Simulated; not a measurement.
# C3H8FNSi (SMILES CC[Si]1(F)CN1): what the fields show

```yaml
atoms:
  - { symbol: C, position_ang: [-1.6852, -0.3604, -1.3929] }
  - { symbol: C, position_ang: [-0.3494, 0.3614, -1.1432] }
  - { symbol: Si, position_ang: [0.6309, -0.3049, 0.2975] }
  - { symbol: F, position_ang: [0.9419, -1.8820, -0.0084] }
  - { symbol: C, position_ang: [1.7544, 0.5336, 1.4930] }
  - { symbol: N, position_ang: [0.3395, 0.1888, 1.8928] }
  - { symbol: H, position_ang: [-2.3600, -0.2722, -0.5259] }
  - { symbol: H, position_ang: [-2.2092, 0.0656, -2.2634] }
  - { symbol: H, position_ang: [-1.5335, -1.4337, -1.5894] }
  - { symbol: H, position_ang: [-0.5113, 1.4357, -0.9516] }
  - { symbol: H, position_ang: [0.2918, 0.2985, -2.0406] }
  - { symbol: H, position_ang: [2.0034, 1.6057, 1.5159] }
  - { symbol: H, position_ang: [2.5561, -0.0817, 1.9351] }
  - { symbol: H, position_ang: [0.1176, -0.1836, 2.8098] }
```

The calculation used RKS B3LYP/def2-SVP.

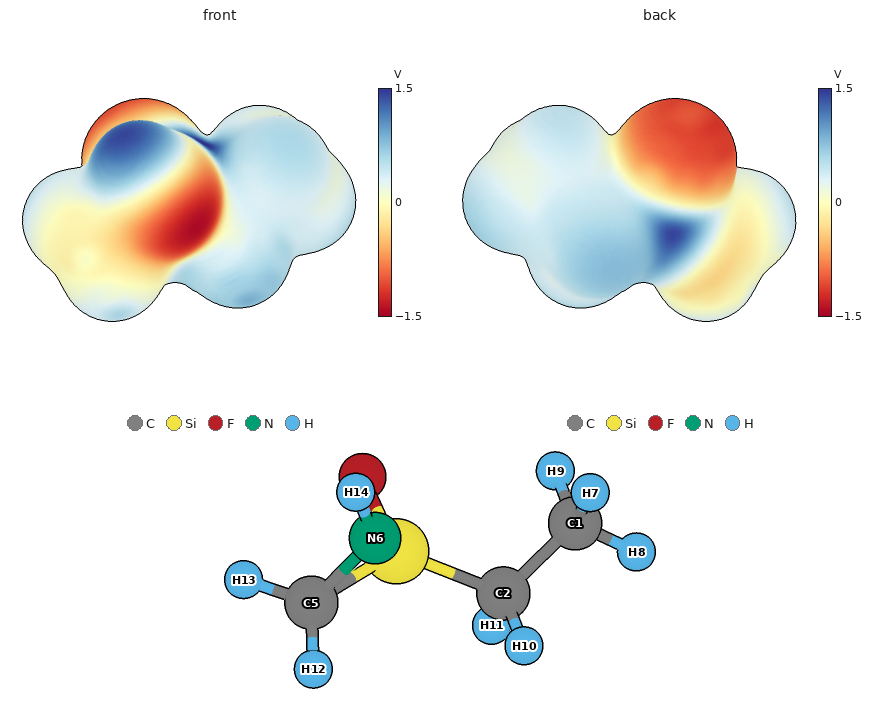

Figure 1. The molecular electrostatic potential painted on the density surface at 0.002 e/bohr³, seen from the front and from behind; the colour scale runs from red (negative) to blue (positive). The bare structure is drawn below in the same view.

Where is the surface potential most negative and most positive?

Answer. The most negative region (about −1.4 V, or −32 kcal/mol for a unit charge) lies over N6, the most positive (about +1.4 V, or +32 kcal/mol for a unit charge) over Si3 and H14. N6 is a likely acceptor of a hydrogen bond.

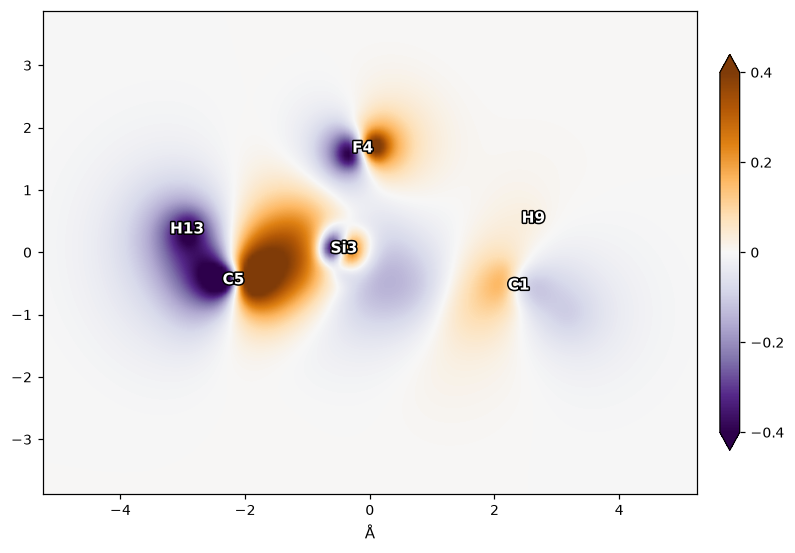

Figure 2. The HOMO−1 on the plane of atoms F4, Si3 and C5 (values in Å⁻³ᐟ²; the overall sign is arbitrary).

Where does this orbital lie, and at what energy?

Answer. It lies mainly on C5 (about 35 %), N6 (about 20 %), Si3 (about 20 %) and H13 (about 5 %). Its energy is −7.68 eV.

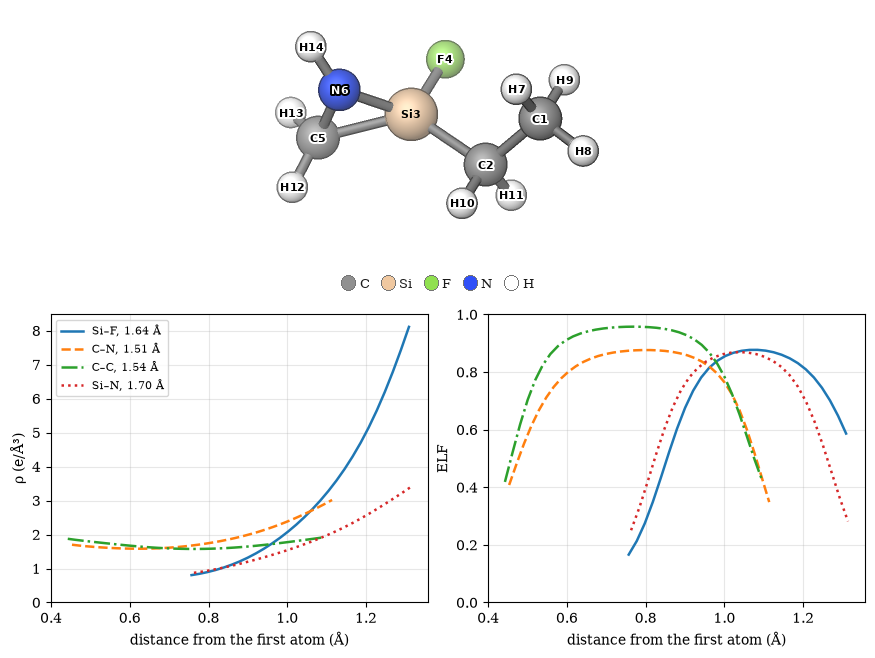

Figure 3. Total electron density and electron localisation function along straight lines between neighbouring atoms. The curves leave out the atomic cores. The structure is drawn too.

Compare the contacts.

Answer. Si–F (1.64 Å): ρ at the midpoint is about 0.96 e/Å³; the ELF peaks at about 0.90 in the valence shell of F, 0.6 Å from its nucleus, and is about 0.35 at the midpoint.
C–N (1.51 Å): ρ is about 1.7 e/Å³ halfway; the ELF peaks at about 0.90 between the atoms; a shared electron pair.
C–C (1.54 Å): ρ is about 1.6 e/Å³ halfway; the ELF peaks at about 0.95 between the atoms, as expected for localised, covalent bonding.
Si–N (1.70 Å): ρ at the midpoint is about 1.1 e/Å³; the ELF peaks at about 0.85 between the atoms; a shared but strongly polarised pair.

Timing: the B3LYP/def2-SVP relaxation behind this (14 atoms in its input) needed 75 s of wall time on 2 threads of Arm Neoverse V1, with a peak memory of 0.32 GiB. Launch command: `dft run input.yaml --threads 2 --pin off --max-ram 3072MiB --backend cpu --events-out ev --progress --plain --runs-dir out`. The host was shared, and the program was a development build.
